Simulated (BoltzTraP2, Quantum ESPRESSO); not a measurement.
**Carriers in CsH (invented, NiAs type)**

Wanted: the gap, valleys, effective masses and constant-relaxation-time transport of CsH (invented, NiAs type).

Program: Quantum ESPRESSO 7.5. Level of theory: DFT PBEsol, scalar-relativistic, plane waves, PseudoDojo norm-conserving pseudopotentials. Results are calculated unless marked as measured.

**1. The starting structure**

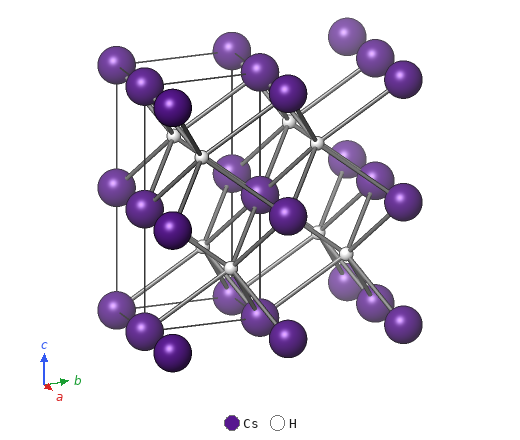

The starting structure, seen slightly off an axis (caesium purple, hydrogen white). 2×2×1 cells are drawn. Bonds to atoms that aren't drawn are left out. Some periodic images of atoms are drawn too.

**2. A first look on a coarse mesh**

A cheap first run: it tells metal from semiconductor and sets the mesh and the occupations of what follows.

File probe.in:

```
&control
   calculation = 'scf'
   prefix = 'x'
   outdir = './tmp'
   pseudo_dir = './pseudo'
   tprnfor = .true.
   tstress = .true.
   verbosity = 'high'
/
&system
   ibrav = 0
   nat = 4
   ntyp = 2
   ecutwfc = 72.0
   occupations = 'smearing'
   smearing = 'gaussian'
   degauss = 0.01
/
&electrons
   conv_thr = 1.0d-07
   mixing_beta = 0.7
   electron_maxstep = 100
/
ATOMIC_SPECIES
 Cs    132.9055  Cs.upf
 H       1.0080  H.upf
CELL_PARAMETERS angstrom
     4.341639769    0.000000000    0.000000000
    -2.170819884    3.759970334    0.000000000
     0.000000000    0.000000000    7.076870000
ATOMIC_POSITIONS crystal
 Cs     0.000000000   0.000000000   0.000000000
 Cs     0.000000000   0.000000000   0.500000000
 H      0.333333333   0.666666667   0.250000000
 H      0.666666667   0.333333333   0.750000000
K_POINTS automatic
 6 6 4 0 0 0
```

Started as:

```console
$ OMP_NUM_THREADS=1 mpirun -n 4 pw.x -nk 4 -in probe.in > probe.out
```

What it wrote:

```text
Program PWSCF v.7.5

     This program is part of the open-source Quantum ESPRESSO suite
     for quantum simulation of materials; please cite
         "P. Giannozzi et al., J. Phys.:Condens. Matter 21 395502 (2009);
         "P. Giannozzi et al., J. Phys.:Condens. Matter 29 465901 (2017);
         "P. Giannozzi et al., J. Chem. Phys. 152 154105 (2020);
     in publications or presentations arising from this work. More details at

     Message from routine setup:
     using ibrav=0 with symmetry is DISCOURAGED, use correct ibrav instead

     G-vector sticks info
     --------------------
     sticks:   dense  smooth     PW     G-vecs:    dense   smooth      PW
     Sum        1345    1345    379                64297    64297    9801

     Using Slab Decomposition

     bravais-lattice index     =            0
     lattice parameter (alat)  =       8.2045  a.u.
     unit-cell volume          =     779.6075 (a.u.)^3
     number of atoms/cell      =            4
     number of atomic types    =            2
     number of electrons       =        20.00
     number of Kohn-Sham states=           14
     kinetic-energy cutoff     =      72.0000  Ry
     charge density cutoff     =     288.0000  Ry
     scf convergence threshold =      1.0E-07
     mixing beta               =       0.7000
     number of iterations used =            8  plain     mixing
     Exchange-correlation= PBESOL
                           (   1   4  10   8   0   0   0)

     celldm(1)=   8.204510  celldm(2)=   0.000000  celldm(3)=   0.000000
     celldm(4)=   0.000000  celldm(5)=   0.000000  celldm(6)=   0.000000

     crystal axes: (cart. coord. in units of alat)
               a(1) = (   1.000000   0.000000   0.000000 )
               a(2) = (  -0.500000   0.866025   0.000000 )
               a(3) = (   0.000000   0.000000   1.629999 )

     reciprocal axes: (cart. coord. in units 2 pi/alat)
               b(1) = (  1.000000  0.577350 -0.000000 )
               b(2) = (  0.000000  1.154701  0.000000 )
               b(3) = (  0.000000 -0.000000  0.613497 )

     PseudoPot. # 1 for Cs read from file:
     ./pseudo/Cs.upf
     Pseudo is Norm-conserving + core correction, Zval =  9.0
     Using radial grid of 2384 points,  8 beta functions with:
                l(1) =   0
                l(2) =   0
                l(3) =   1
                l(4) =   1
                l(5) =   2
                l(6) =   2
                l(7) =   3
                l(8) =   3

     PseudoPot. # 2 for H  read from file:
     ./pseudo/H.upf
     Pseudo is Norm-conserving, Zval =  1.0
     Using radial grid of 1180 points,  3 beta functions with:
                l(1) =   0
                l(2) =   0
                l(3) =   1

     atomic species   valence    mass     pseudopotential
     Cs                9.00   132.90550     Cs( 1.00)
     H                 1.00     1.00800     H ( 1.00)

     24 Sym. Ops., with inversion, found (12 have fractional translation)

                                    s                        frac. trans.

      isym =  1     identity

 cryst.   s( 1) = (     1          0          0      )
                  (     0          1          0      )
                  (     0          0          1      )

 cart.    s( 1) = (  1.0000000 -0.0000000  0.0000000 )
                  (  0.0000000  1.0000000  0.0000000 )
                  (  0.0000000  0.0000000  1.0000000 )

      isym =  2     180 deg rotation - cart. axis [0,0,1]

 cryst.   s( 2) = (    -1          0          0      )    f =(  0.0000000 )
                  (     0         -1          0      )       (  0.0000000 )
                  (     0          0          1      )       (  0.5000000 )

 cart.    s( 2) = ( -1.0000000  0.0000000  0.0000000 )    f =(  0.0000000 )
                  (  0.0000000 -1.0000000  0.0000000 )       (  0.0000000 )
                  (  0.0000000  0.0000000  1.0000000 )       (  0.8149997 )

      isym =  3     180 deg rotation - cart. axis [0,1,0]

 cryst.   s( 3) = (    -1          0          0      )    f =(  0.0000000 )
                  (     1          1          0      )       (  0.0000000 )
                  (     0          0         -1      )       ( -0.5000000 )

 cart.    s( 3) = ( -1.0000000  0.0000000  0.0000000 )    f =(  0.0000000 )
                  (  0.0000000  1.0000000  0.0000000 )       (  0.0000000 )
                  (  0.0000000  0.0000000 -1.0000000 )       ( -0.8149997 )

      isym =  4     180 deg rotation - cart. axis [1,0,0]

 cryst.   s( 4) = (     1          0          0      )
                  (    -1         -1          0      )
                  (     0          0         -1      )

 cart.    s( 4) = (  1.0000000 -0.0000000  0.0000000 )
                  (  0.0000000 -1.0000000  0.0000000 )
                  (  0.0000000  0.0000000 -1.0000000 )

      isym =  5      60 deg rotation - cryst. axis [0,0,1]

 cryst.   s( 5) = (     1          1          0      )    f =(  0.0000000 )
                  (    -1          0          0      )       (  0.0000000 )
                  (     0          0          1      )       (  0.5000000 )

 cart.    s( 5) = (  0.5000000 -0.8660254  0.0000000 )    f =(  0.0000000 )
                  (  0.8660254  0.5000000  0.0000000 )       (  0.0000000 )
                  (  0.0000000  0.0000000  1.0000000 )       (  0.8149997 )

      isym =  6      60 deg rotation - cryst. axis [0,0,-1]

 cryst.   s( 6) = (     0         -1          0      )    f =(  0.0000000 )
                  (     1          1          0      )       (  0.0000000 )
                  (     0          0          1      )       (  0.5000000 )

 cart.    s( 6) = (  0.5000000  0.8660254  0.0000000 )    f =(  0.0000000 )
                  ( -0.8660254  0.5000000  0.0000000 )       (  0.0000000 )
                  (  0.0000000  0.0000000  1.0000000 )       (  0.8149997 )

      isym =  7     120 deg rotation - cryst. axis [0,0,1]

 cryst.   s( 7) = (     0          1          0      )
                  (    -1         -1          0      )
                  (     0          0          1      )

 cart.    s( 7) = ( -0.5000000 -0.8660254  0.0000000 )
                  (  0.8660254 -0.5000000  0.0000000 )
                  (  0.0000000  0.0000000  1.0000000 )

      isym =  8     120 deg rotation - cryst. axis [0,0,-1]

 cryst.   s( 8) = (    -1         -1          0      )
                  (     1          0          0      )
                  (     0          0          1      )

 cart.    s( 8) = ( -0.5000000  0.8660254  0.0000000 )
                  ( -0.8660254 -0.5000000  0.0000000 )
[...]
occupation numbers
[...]
k = 0.0000-0.5774 0.0000 (  8048 PWs)   bands (ev):

[...]
occupation numbers
[...]
k = 0.0000-0.5774 0.1534 (  8046 PWs)   bands (ev):

[...]
occupation numbers
[...]
k = 0.0000-0.5774-0.3067 (  8056 PWs)   bands (ev):

[...]
occupation numbers
[...]
k = 0.1667 0.2887 0.0000 (  8035 PWs)   bands (ev):

[...]
occupation numbers
[...]
k = 0.1667 0.2887 0.1534 (  8048 PWs)   bands (ev):

[...]
occupation numbers
[...]
k = 0.1667 0.2887-0.3067 (  8060 PWs)   bands (ev):

[...]
occupation numbers
[...]
k = 0.1667 0.4811 0.0000 (  8057 PWs)   bands (ev):

[...]
occupation numbers
[...]
k = 0.1667 0.4811 0.1534 (  8051 PWs)   bands (ev):

[...]
occupation numbers
[...]
k = 0.1667 0.4811-0.3067 (  8044 PWs)   bands (ev):

   -17.2888 -17.2888  -4.5076  -4.5076  -4.2803  -4.2803  -4.0612  -4.0612
[...]
occupation numbers
     1.0000   1.0000   1.0000   1.0000   1.0000   1.0000   1.0000   1.0000
[...]
k = 0.3333 0.5774 0.0000 (  8043 PWs)   bands (ev):

   -17.4295 -17.1176  -5.2633  -4.5707  -4.5707  -4.1116  -4.1116  -3.0066
[...]
occupation numbers
     1.0000   1.0000   1.0000   1.0000   1.0000   1.0000   1.0000   1.0000
     1.0000   1.0000   0.0000   0.0000   0.0000   0.0000

          k = 0.3333 0.5774 0.1534 (  8076 PWs)   bands (ev):

   -17.3863 -17.1660  -4.9866  -4.5103  -4.5103  -4.1838  -4.1838  -3.4119
     3.4297   3.4297   7.3235   7.3236   8.6431   9.5217

     occupation numbers
     1.0000   1.0000   1.0000   1.0000   1.0000   1.0000   1.0000   1.0000
     1.0000   1.0000   0.0000   0.0000   0.0000   0.0000

          k = 0.3333 0.5774-0.3067 (  8046 PWs)   bands (ev):

   -17.2787 -17.2787  -4.3819  -4.3819  -4.3240  -4.3240  -4.2597  -4.2597
     3.4864   3.4864   7.4680   7.4680   9.5504   9.5506

     occupation numbers
     1.0000   1.0000   1.0000   1.0000   1.0000   1.0000   1.0000   1.0000
     1.0000   1.0000   0.0000   0.0000   0.0000   0.0000

     the Fermi energy is     4.8177 ev

!    total energy              =     -95.82189182 Ry
     estimated scf accuracy    <          6.0E-10 Ry
     smearing contrib. (-TS)   =      -0.00000000 Ry
     internal energy E=F+TS    =     -95.82189182 Ry

     The total energy is F=E-TS. E is the sum of the following terms:
     one-electron contribution =     -12.12498642 Ry
     hartree contribution      =      12.37033170 Ry
     xc contribution           =     -28.79430729 Ry
     ewald contribution        =     -67.27292981 Ry

     convergence has been achieved in   8 iterations

     Forces acting on atoms (cartesian axes, Ry/au):

     atom    1 type  1   force =     0.00000000   -0.00000000    0.00000000
     atom    2 type  1   force =    -0.00000000   -0.00000000    0.00000000
     atom    3 type  2   force =     0.00000000    0.00000000    0.00000000
     atom    4 type  2   force =    -0.00000000   -0.00000000    0.00000000
     The non-local contrib.  to forces
     atom    1 type  1   force =     0.00000000    0.00000000    0.00000000
     atom    2 type  1   force =    -0.00000000    0.00000000   -0.00000000
     atom    3 type  2   force =    -0.00000000    0.00000000    0.00000000
     atom    4 type  2   force =     0.00000000   -0.00000000    0.00000000
     The ionic contribution  to forces
     atom    1 type  1   force =    -0.00000000    0.00000000   -0.00000000
     atom    2 type  1   force =     0.00000000   -0.00000000    0.00000000
     atom    3 type  2   force =     0.00000000   -0.00000000    0.00000000
     atom    4 type  2   force =    -0.00000000    0.00000000    0.00000000
     The local contribution  to forces
     atom    1 type  1   force =     0.00000000    0.00000000   -0.00000000
     atom    2 type  1   force =     0.00000000    0.00000000    0.00000000
     atom    3 type  2   force =     0.00000001   -0.00000000    0.00000000
     atom    4 type  2   force =    -0.00000001    0.00000000   -0.00000000
     The core correction contribution to forces
[...]
The Hubbard contrib.    to forces
     atom    1 type  1   force =     0.00000000    0.00000000    0.00000000
     atom    2 type  1   force =     0.00000000    0.00000000    0.00000000
     atom    3 type  2   force =     0.00000000    0.00000000    0.00000000
     atom    4 type  2   force =     0.00000000    0.00000000    0.00000000
     The SCF correction term to forces
     atom    1 type  1   force =    -0.00000000    0.00000000    0.00000000
     atom    2 type  1   force =    -0.00000000    0.00000000    0.00000000
     atom    3 type  2   force =    -0.00000000    0.00000000    0.00000000
     atom    4 type  2   force =     0.00000000   -0.00000000   -0.00000000

     Total force =     0.000000     Total SCF correction =     0.000000

     Computing stress (Cartesian axis) and pressure

          total   stress  (Ry/bohr**3)                   (kbar)     P=       10.12
  -0.00000573   0.00000000  -0.00000000           -0.84        0.00       -0.00
   0.00000000  -0.00000573   0.00000000            0.00       -0.84        0.00
   0.00000000   0.00000000   0.00021787            0.00        0.00       32.05

     kinetic stress (kbar)   2882.88     -0.00      0.00
                               -0.00   2882.88      0.00
                                0.00      0.00   2862.34

     local   stress (kbar)  -1156.24     -0.00      0.00
                               -0.00  -1156.24      0.00
                                0.00      0.00  -3306.84

     nonloc. stress (kbar)   3731.76     -0.00      0.00
                               -0.00   3731.76      0.00
                                0.00      0.00   3736.88

     hartree stress (kbar)    548.76      0.00      0.00
                                0.00    548.76     -0.00
                                0.00     -0.00   1236.65

     exc-cor stress (kbar)   1558.80      0.00     -0.00
                                0.00   1558.80      0.00
                               -0.00      0.00   1561.33

     corecor stress (kbar)  -2832.30     -0.00      0.00
                               -0.00  -2832.30     -0.00
                                0.00     -0.00  -2833.52

     ewald   stress (kbar)  -4734.51     -0.00      0.00
                               -0.00  -4734.51      0.00
                                0.00      0.00  -3224.79

     hubbard stress (kbar)      0.00      0.00      0.00
                                0.00      0.00      0.00
                                0.00      0.00      0.00

     DFT-D   stress (kbar)      0.00      0.00      0.00
[...]
XDM     stress (kbar)      0.00      0.00      0.00
[...]
dft-nl  stress (kbar)      0.00      0.00      0.00
                                0.00      0.00      0.00
                                0.00      0.00      0.00

     TS-vdW  stress (kbar)      0.00      0.00      0.00
                                0.00      0.00      0.00
                                0.00      0.00      0.00

     MDB     stress (kbar)      0.00      0.00      0.00
                                0.00      0.00      0.00
                                0.00      0.00      0.00

     3D-RISM stress (kbar)      0.00      0.00      0.00
                                0.00      0.00      0.00
                                0.00      0.00      0.00

     Writing all to output data dir ./tmp/x.save/ :
     XML data file, charge density, pseudopotentials, collected wavefunctions

   JOB DONE.
```

Wall time 11 s (4 MPI ranks of Arm Neoverse V2, shared host); peak memory 0.11 GiB.

Numbers from this step:

| Item | Value |
| --- | --- |
| free energy | -1303.7233 eV |
| energy per atom | -325.9308 eV |
| volume per atom | 28.88 Å³ |
| pressure | 1.012 GPa |
| gap on the ground-state mesh | 1.879 eV |

The cell starts compressed (1.0 GPa), and the mesh shows a gap of 1.88 eV.

(Part 1 of 6 ends here.)

[Launcher and loader lines and one remark on files are left out of these logs.]

[Logs are printed without paths, hosts, clocks, repeated set-up lines and the standing remarks that a program may print on its own settings, such as how far it seeks lower states.]

[Hosts, paths, dates, database ids (printed as entryN), source tags and the programs' standing remarks are cut or masked in the printed files.]
